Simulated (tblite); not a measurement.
# C13H9BF2: geometry relaxation

- system: C13H9BF2
- method: GFN2-xTB geometry optimisation, gas phase (tblite 0.8.0)

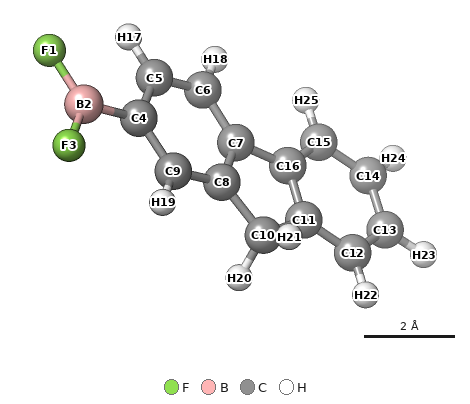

*The input geometry (ball-and-stick view, seen at a tilt; atoms are numbered from 1 in the order of the input).*

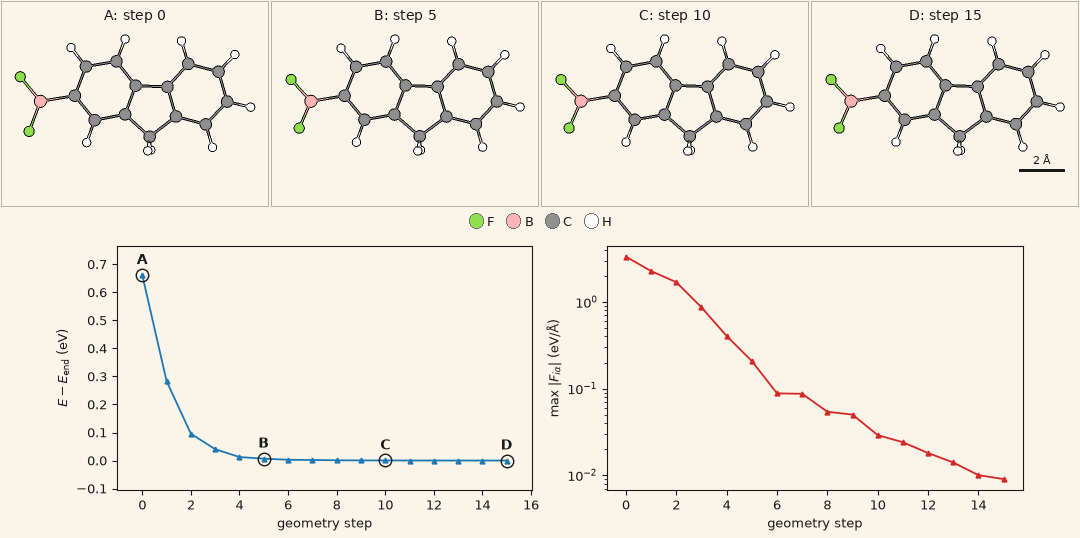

*Frames of the relaxation (ball-and-stick view, seen at a tilt) above the curves, on which the letters mark them (steps are counted from 0).*

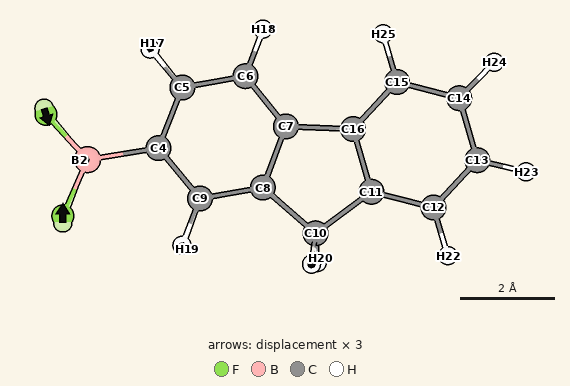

*Start (faint) and end (solid) with the displacements as black arrows, magnified 3 times (ball-and-stick view, seen at a tilt). The two geometries are laid on each other by the best rigid fit.*

Over 15 geometry steps the energy falls by 0.661 eV. The largest force component goes from 3.3 to 0.009 eV/Å. The atom that moves furthest after the best rigid fit is F3 (0.15 Å). Largest moves by element: F 0.15 Å, H 0.04 Å, B 0.03 Å, C 0.03 Å. Distances before and after: B2–F3 1.449 → 1.324 Å, F1–B2 1.432 → 1.323 Å, B2–C4 1.576 → 1.548 Å, C7–C8 1.378 → 1.406 Å. Among the angles that change: F1–B2–F3 120.0° → 113.6°, H20–C10–H21 112.2° → 107.3°, F1–B2–C4 120.2° → 123.4°. (Atoms are counted from 1 in the order of the input.)

The input and output of the run follow.

### The input
```
{"job": {"kind": "relax", "xc": "GFN2-xTB", "basis": "xTB"}, "charge": 0, "multiplicity": 1}
F     -5.516100    -0.108800     0.168300
B     -4.417700    -1.007000    -0.022500
F     -4.666400    -2.413900    -0.262300
C     -2.936200    -0.474200     0.055100
C     -2.685800     0.886600     0.318900
C     -1.373100     1.370300     0.378800
C     -0.322500     0.469600     0.196900
C     -0.548900    -0.869100    -0.037700
C     -1.851300    -1.375500    -0.113900
C      0.724600    -1.637800    -0.195700
C      1.725600    -0.534200    -0.013300
C      3.116900    -0.628900    -0.046700
C      3.873200     0.541600     0.164900
C      3.243500     1.773400     0.387600
C      1.834300     1.861100     0.426500
C      1.104800     0.682400     0.232100
H     -3.502900     1.586400     0.453800
H     -1.175100     2.412900     0.570800
H     -2.020100    -2.422900    -0.300100
H      0.813100    -2.073300    -1.211100
H      0.830200    -2.400600     0.597200
H      3.606000    -1.572800    -0.228100
H      4.965200     0.498000     0.143100
H      3.825300     2.659300     0.544800
H      1.342600     2.801600     0.608100
```

The first line tells a small driver script what to run in tblite; the rest is the geometry in Å.

Run as:
```bash
OMP_NUM_THREADS=1 python <driver script> task.json out
```

### Output
```
step      E/eV     max force
  0   -1175.70338    3.391
  1   -1176.08121    2.312
  2   -1176.26907    1.813
  3   -1176.32408    0.947
  4   -1176.35214    0.412
  5   -1176.35794    0.212
  6   -1176.36183    0.097
  7   -1176.36264    0.092
  8   -1176.36367    0.054
  9   -1176.36409    0.050
 10   -1176.36435    0.029
 11   -1176.36447    0.028
 12   -1176.36456    0.022
 13   -1176.36462    0.016
 14   -1176.36465    0.011
 15   -1176.36467    0.009
```

### Trajectory as extended XYZ (Å, eV, eV/Å), 4 of the 16 frames kept, from step=0 to step=15
```
25
Properties=species:S:1:pos:R:3:forces:R:3 step=0 energy=-1175.70338
F    -5.5161   -0.1088    0.1683    2.1470  -2.3680  -0.5000
B    -4.4177   -1.0070   -0.0225   -1.3150  -0.6130   0.0060
F    -4.6664   -2.4139   -0.2623    0.1260   3.3420   0.5630
C    -2.9362   -0.4742    0.0551   -0.5720  -0.6540  -0.0100
C    -2.6858    0.8866    0.3189    0.9480   0.1970  -0.1340
C    -1.3731    1.3703    0.3788   -0.6560  -0.5370  -0.0290
C    -0.3225    0.4696    0.1969   -0.2580   1.1040   0.3150
C    -0.5489   -0.8691   -0.0377   -1.6350  -1.5840  -0.3130
C    -1.8513   -1.3755   -0.1139    0.3850   1.0810   0.1470
C     0.7246   -1.6378   -0.1957    0.1780   0.1920  -0.0520
C     1.7256   -0.5342   -0.0133    1.4480  -0.5810  -0.0120
C     3.1169   -0.6289   -0.0467   -0.0810   0.9630   0.1950
C     3.8732    0.5416    0.1649   -0.4680  -0.1460  -0.1000
C     3.2435    1.7734    0.3876   -1.0990  -0.7290  -0.0380
C     1.8343    1.8611    0.4265    1.0630  -0.7620  -0.1180
C     1.1048    0.6824    0.2321    0.2460   1.1300   0.0210
H    -3.5029    1.5864    0.4538    0.0490  -0.2730  -0.0310
H    -1.1751    2.4129    0.5708   -0.0370  -0.0090  -0.0010
H    -2.0201   -2.4229   -0.3001   -0.1230   0.0260  -0.0040
H     0.8131   -2.0733   -1.2111   -0.0640  -0.0610   0.6330
H     0.8302   -2.4006    0.5972   -0.0200   0.1170  -0.5510
H     3.6060   -1.5728   -0.2281    0.0140   0.0050   0.0020
H     4.9652    0.4980    0.1431   -0.4560  -0.0240   0.0080
H     3.8253    2.6593    0.5448    0.1750   0.1640   0.0120
H     1.3426    2.8016    0.6081    0.0030   0.0180  -0.0080
25
Properties=species:S:1:pos:R:3:forces:R:3 step=5 energy=-1176.35794
F    -5.4513   -0.2240    0.1441   -0.0410  -0.0430  -0.0140
B    -4.3945   -1.0037   -0.0157   -0.1110  -0.0240   0.0180
F    -4.6892   -2.2749   -0.2393   -0.0430   0.0330  -0.0010
C    -2.9475   -0.4806    0.0605    0.2080   0.0410   0.0130
C    -2.6763    0.8740    0.3076    0.1070   0.1050   0.0230
C    -1.3838    1.3584    0.3801    0.0300   0.0510   0.0070
C    -0.3269    0.4781    0.2042   -0.0110   0.0700   0.0040
C    -0.5759   -0.8801   -0.0422    0.0610  -0.0620  -0.0090
C    -1.8642   -1.3577   -0.1128    0.1820  -0.0260  -0.0040
C     0.7252   -1.6176   -0.1930   -0.0270  -0.0320  -0.0110
C     1.7459   -0.5327   -0.0081   -0.0220  -0.0480  -0.0180
C     3.1227   -0.6134   -0.0425   -0.0490   0.0260   0.0090
C     3.8617    0.5446    0.1612   -0.0610   0.0020   0.0020
C     3.2319    1.7611    0.3905   -0.0730  -0.0830  -0.0110
C     1.8496    1.8479    0.4254    0.0430  -0.0190  -0.0080
C     1.1085    0.6940    0.2246   -0.0430   0.0560   0.0190
H    -3.4968    1.5610    0.4494   -0.0820  -0.0660  -0.0230
H    -1.1870    2.4043    0.5697   -0.0880  -0.0250   0.0010
H    -2.0347   -2.4078   -0.2986   -0.1240   0.0050  -0.0090
H     0.8113   -2.0840   -1.1777   -0.0070  -0.0390   0.0410
H     0.8312   -2.3995    0.5630    0.0000  -0.0300  -0.0470
H     3.6088   -1.5607   -0.2254    0.0500   0.0260   0.0120
H     4.9396    0.4982    0.1431    0.0320   0.0050  -0.0110
H     3.8246    2.6491    0.5424    0.0480   0.0330   0.0130
H     1.3561    2.7902    0.6049    0.0210   0.0420   0.0040
25
Properties=species:S:1:pos:R:3:forces:R:3 step=10 energy=-1176.36435
F    -5.4554   -0.2287    0.1425    0.0110   0.0160   0.0030
B    -4.3931   -1.0016   -0.0127    0.0050   0.0040   0.0000
F    -4.6939   -2.2704   -0.2394    0.0110  -0.0060  -0.0010
C    -2.9372   -0.4791    0.0626    0.0000   0.0060   0.0080
C    -2.6712    0.8768    0.3087   -0.0050  -0.0010   0.0000
C    -1.3807    1.3644    0.3808   -0.0150  -0.0060   0.0010
C    -0.3257    0.4810    0.2040   -0.0170   0.0060   0.0050
C    -0.5694   -0.8813   -0.0423   -0.0290   0.0020   0.0010
C    -1.8560   -1.3593   -0.1127   -0.0220   0.0020   0.0020
C     0.7279   -1.6209   -0.1937   -0.0270   0.0040   0.0000
C     1.7447   -0.5335   -0.0089    0.0080  -0.0120   0.0000
C     3.1203   -0.6129   -0.0420    0.0190   0.0080   0.0020
C     3.8593    0.5442    0.1613    0.0040   0.0080  -0.0010
C     3.2310    1.7598    0.3907   -0.0010   0.0090   0.0030
C     1.8501    1.8493    0.4255    0.0020  -0.0090  -0.0010
C     1.1083    0.6956    0.2250    0.0010   0.0070  -0.0040
H    -3.5058    1.5490    0.4453   -0.0010  -0.0180  -0.0070
H    -1.1967    2.4115    0.5718   -0.0120  -0.0190  -0.0040
H    -2.0512   -2.4054   -0.2999   -0.0050   0.0090  -0.0020
H     0.8105   -2.0923   -1.1757    0.0070  -0.0070   0.0040
H     0.8318   -2.4068    0.5581    0.0110  -0.0040  -0.0090
H     3.6149   -1.5556   -0.2230    0.0170  -0.0120   0.0020
H     4.9379    0.4986    0.1410    0.0120  -0.0010  -0.0060
H     3.8273    2.6467    0.5434    0.0170   0.0090   0.0060
H     1.3611    2.7949    0.6049    0.0100   0.0050  -0.0010
25
Properties=species:S:1:pos:R:3:forces:R:3 step=15 energy=-1176.36467
F    -5.4539   -0.2262    0.1428   -0.0020   0.0020   0.0000
B    -4.3931   -1.0012   -0.0124    0.0030   0.0030   0.0010
F    -4.6924   -2.2703   -0.2395   -0.0050   0.0010   0.0000
C    -2.9381   -0.4791    0.0637   -0.0010  -0.0040  -0.0010
C    -2.6723    0.8764    0.3089   -0.0080  -0.0030   0.0010
C    -1.3821    1.3639    0.3810   -0.0060  -0.0030   0.0000
C    -0.3266    0.4812    0.2044    0.0000  -0.0010   0.0000
C    -0.5711   -0.8812   -0.0421    0.0020  -0.0030   0.0010
C    -1.8577   -1.3592   -0.1122    0.0000  -0.0030   0.0000
C     0.7263   -1.6208   -0.1938    0.0090   0.0010   0.0000
C     1.7450   -0.5342   -0.0090    0.0040   0.0050   0.0000
C     3.1215   -0.6128   -0.0417    0.0020   0.0030   0.0010
C     3.8604    0.5449    0.1610    0.0000  -0.0010  -0.0010
C     3.2321    1.7607    0.3911    0.0040  -0.0060  -0.0010
C     1.8508    1.8491    0.4254    0.0070   0.0010   0.0000
C     1.1083    0.6955    0.2245    0.0040   0.0020   0.0010
H    -3.5085    1.5463    0.4439   -0.0030   0.0040   0.0000
H    -1.1997    2.4108    0.5715   -0.0030   0.0020  -0.0010
H    -2.0540   -2.4046   -0.3006    0.0000   0.0000  -0.0010
H     0.8109   -2.0937   -1.1750   -0.0030   0.0030  -0.0050
H     0.8329   -2.4078    0.5565   -0.0020   0.0000   0.0050
H     3.6181   -1.5555   -0.2219   -0.0010   0.0070   0.0040
H     4.9393    0.4989    0.1398   -0.0020   0.0010  -0.0030
H     3.8297    2.6474    0.5445   -0.0030  -0.0050   0.0020
H     1.3633    2.7958    0.6046    0.0030  -0.0040  -0.0010
```

### Results in brief

```tsv
quantity	value
outcome	converged
total energy	−1176.3647 eV
hardware	1 CPU thread, shared host
peak memory	0.18 GiB
```

Time and hardware: the GFN2-xTB geometry optimisation behind this (25 atoms in its input) took 0.22 s on one thread of Arm Neoverse V1. The machine was shared, so the time is rough.
